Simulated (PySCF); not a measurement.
**Run report: SiH$_{2}$ClF, frequency calculation**

- system: SiH$_{2}$ClF
- method: RKS PBE0-D4/def2-TZVP, density fitting (PySCF 2.14.0)

The geometry comes from this level: PBE0-D4/def2-TZVP.

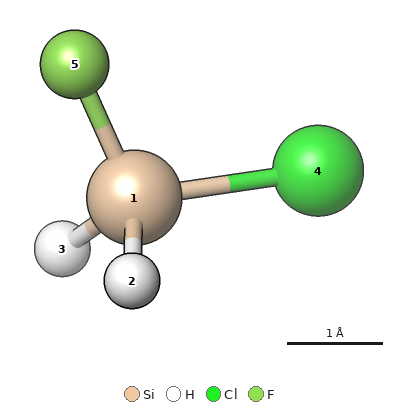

Fig. 1: The input geometry (ball-and-stick view, seen at an oblique angle; atoms are numbered from 1 in the order of the input).

## Input file
```python
import json, numpy as np
from pyscf import gto, scf, dft, mp, cc
EV, BOHR = 27.211386245988, 0.529177210903
mol = gto.M(atom="""
Si -1.109338 0.143293 -0.109582
H -0.502376 -0.181513 -1.414535
H -0.872977 -0.882994 0.923408
Cl -3.116252 0.376247 -0.357737
F -0.492699 1.516475 0.400256
""", basis="def2-tzvp", charge=0, spin=0, max_memory=8670, verbose=0)
def mean_field(mol, dm=None):
    mf = dft.RKS(mol, xc="pbe0").density_fit()
    mf.conv_tol = 1e-9; mf.grids.level = 4
    mf.kernel(dm0=dm)
    if not mf.converged: mf = mf.newton().run(mf.mo_coeff, mf.mo_occ)
    assert mf.converged
    return mf
def d4(mol):
    from pyscf.dispersion.dftd4 import DFTD4Dispersion
    real = gto.M(atom=[(mol.atom_pure_symbol(i), mol.atom_coord(i)) for i in range(5)], unit='B', charge=mol.charge, spin=None, basis='def2-svp', verbose=0)
    r = DFTD4Dispersion(real, xc="pbe0", atm=True).get_dispersion(grad=True); return r["energy"], r["gradient"]
def energy_and_gradient(mol, dm=None):
    mf = mean_field(mol, dm); e, g = d4(mol)
    return mf, (mf.e_tot + e) * EV, (mf.nuc_grad_method().kernel()[:5] + g) * EV / BOHR
out = {}
from pyscf.hessian import thermo
mf = mean_field(mol); n = mol.natm; h = mf.Hessian().kernel(); x0 = mol.atom_coords()
for i in range(n):
    for a in range(3):
        g = []
        for s in (1, -1):
            x = x0.copy(); x[i, a] += s * 0.005; g.append(d4(mol.set_geom_(x, unit='B', inplace=False))[1])
        h[i, :, a, :] += (g[0] - g[1]) / 0.01
for i in range(n): h[i, i] -= h[i].sum(0)  # translational sum rule: the analytic Hessian lacks the grid's response
w = thermo.harmonic_analysis(mol, h, imaginary_freq=False)['freq_wavenumber']; r = w[w > 0] * 1.239842e-4; T = [298.15, 498.15, 698.15, 898.15]
print("Vibrations: " + " ".join(f"{a:.2f}" for a in w) + f" cm⁻¹, zero-point energy {r.sum() / 2:.6f} eV")
A = [r.sum() / 2 + 8.617333e-5 * t * np.log(1 - np.exp(-r / 8.617333e-5 / t)).sum() for t in T]
out.update(energy=(mf.e_tot + d4(mol)[0]) * EV, converged=True, hessian=(h.transpose(0, 2, 1, 3).reshape(3 * n, -1) * EV / BOHR**2).round(5).tolist(), temperatures=T, free_energy=A)
out['s2'] = mf.spin_square()[0]; out['nelec'] = mol.nelec
print(f"Total energy {out['energy']:.6f} eV, <S^2> {out['s2']:.4f}")
json.dump(out, open("out.json", "w"), default=float)
```

Run on 4 threads of Arm Neoverse V2, 23 GiB of memory available, shared host.

Command:
```bash
OMP_NUM_THREADS=4 python run.py
```

## The program's output
```
Vibrations: 247.60 565.72 640.45 728.32 884.10 924.14 966.36 2272.13 2285.25 cm⁻¹, zero-point energy 0.589797 eV
Total energy -23144.626968 eV, <S^2> 0.0000
```

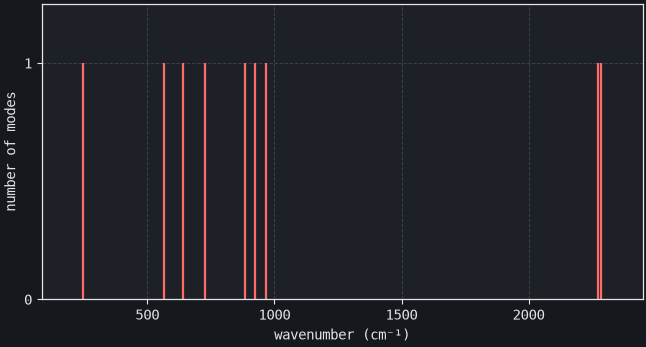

Fig. 2: Harmonic vibrational wavenumbers from the force constants; neighbouring modes closer than 9 cm⁻¹ are counted in one stick. 9 modes from 248 to 2285 cm⁻¹, none imaginary.

## Key numbers

- outcome: converged
- total energy: −23144.6270 eV
- wall time: 54 s (CPU time 3.2 min)
- peak memory: 1.6 GiB
